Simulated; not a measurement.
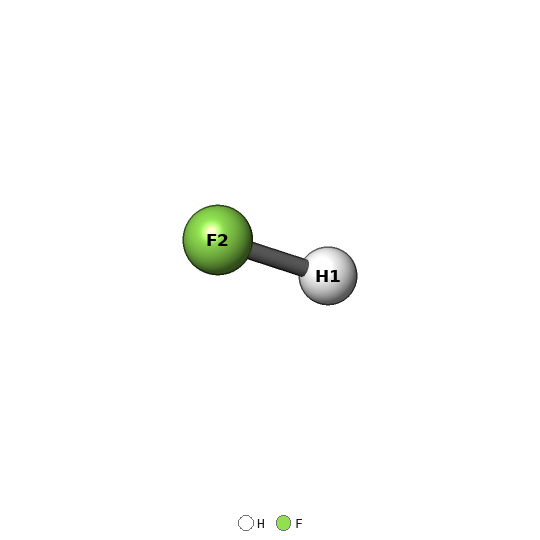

Sticks follow a distance rule. Harmonic vibrations computed with RKS PBE0-D4/def2-TZVP at a stationary point of the same level.

How many imaginary frequencies does it have?

Answer. A minimum: no imaginary frequency, and the lowest mode lies at 4153 cm⁻¹.

How many vibrational modes are there, and where do they lie?

Answer. 1 modes: 4153 cm⁻¹.

Timing: the PBE0-D4/def2-TZVP vibrational analysis behind this (2 atoms in its input) took 0.7 s (wall time) on 8 threads of Arm Neoverse V1. The host was shared, so the time is rough. The program was a development build.
